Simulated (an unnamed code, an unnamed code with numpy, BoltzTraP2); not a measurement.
# PtBr2 (invented, rutile type): Seebeck coefficient, 600 K against p-type doping, fitted and tested on a withheld row

System: PtBr2 (invented, rutile type), 2 Pt and 4 Br in the cell, space group P4_2/mnm. Cell as run: a = 6.759, b = 6.759, c = 3.592 Å, angles 90.0, 90.0, 90.0°, 6 atoms. From the study “Band extrema and thermoelectric coefficients of PtBr2 (invented, rutile type)”.

Method: DFT LDA, scalar-relativistic, plane waves, PAW (unnamed code). Settings shared by all rows: cutoff 420 eV. Semilocal functionals usually give gaps that are too small, and light masses that are too light along with them. Spin–orbit coupling is left out, which can shift and split bands of the heavier elements. The structure was built on a prototype and is not known to exist; its stability against other structures was not tested.

Boltzmann transport in rigid bands with a constant relaxation time, without phonon drag. Mean of the diagonal.

Results; the value marked ? is withheld:

```
p-type doping (cm⁻³)  Seebeck coefficient, 600 K (μV/K)
            1.000e17                              357.4
            1.000e18                              692.9
            3.000e18                              614.5
            1.000e19                              512.7
            3.000e19                              418.5
            1.000e20                                  ?
            3.000e20                              224.5
            1.000e21                              134.2
```

**Question.** What Seebeck coefficient, 600 K should the row at p-type doping = 1.000e20 cm⁻³ hold? Fit a suitable law to the other rows.

**Law.** For a non-degenerate semiconductor the Seebeck coefficient moves by (k/e) ln 10 = 198 μV/K for each decade of carriers, a straight line in log10 n. Only rows with |S| over 200 μV/K (a picked bound, near the onset of degeneracy) and past any maximum of |S| are used. In symbols, S = c0 + c1 log10 n, with Seebeck coefficient, 600 K in μV/K.

**Fit.** Least squares on 4 rows: the means are 19.3578 for log10 n and 442.55 for the value; the sums about the means are Sxx = 2.17065 and Sxy = -423.462. So c1 = Sxy/Sxx = -195.085 and c0 = 442.55 − c1 × 19.3578 = 4218.96.

```
p-type doping (cm⁻³)  log10 n  computed     fit  computed − fit
            3.000e18   18.477     614.5  614.37            0.13
            1.000e19       19     512.7  512.34            0.36
            3.000e19   19.477     418.5  419.29           -0.79
            3.000e20   20.477     224.5  224.20            0.30
```

The slope is -195 μV/K a decade, 98 % of the non-degenerate 198.

**Prediction.** At p-type doping = 1.000e20 cm⁻³, log10 n = 20, so the law predicts 317.26 μV/K. The computed value is 315.9 μV/K, 1.36 below the prediction (0.4 % of it). The row lies between fitted rows, so this is an interpolation. The miss is 2.9 times the rms residual of the fit, 0.46.

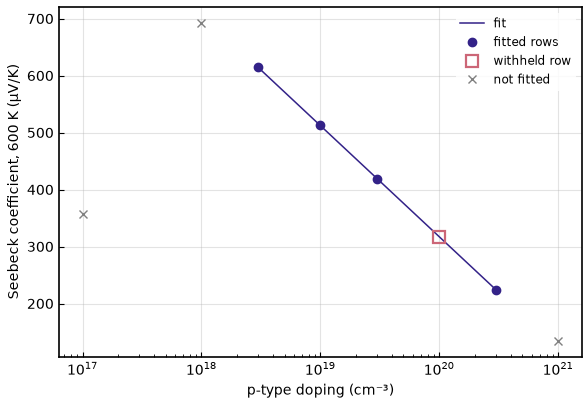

The rows, the fitted law and the withheld row.

Wall times in the study that this comes from, which may hold more runs than are used here (unnamed code, LDA, PtBr2, 6 atoms, cutoff 420 eV), all on 4 threads of Intel Xeon Platinum 8488C (Sapphire Rapids), shared host:

| run | k-mesh | dense mesh | runs | wall time |
| --- | --- | --- | --- | --- |
| SCF | 4×4×4 | – | 1 | 1.3 s |
| cell relaxation | 4×4×6 | – | 1 | 8.5 s |
| cell relaxation | 6×6×10 | – | 1 | 54 s |
| cell relaxation | 4×4×8 | – | 2 | 4.1 to 6.4 s each |
| SCF | 4×4×8 | – | 1 | 0.93 s |
| SCF, dense-mesh levels and bands, from a saved state | 4×4×8 | 8×8×14 | 1 | 9.2 s |
| SCF and states at listed k-points, from a saved state | 4×4×8 | – | 3 | 3.5 to 8.9 s each |

[Launcher and loader lines and one remark on files are left out of these logs.]

[Logs are printed without paths, hosts, clocks, repeated set-up lines and the standing remarks that a program may print on its own settings, such as how far it seeks lower states.]

[Hosts, paths, dates, database ids (printed as entryN), source tags and the programs' standing remarks are cut or masked in the printed files.]
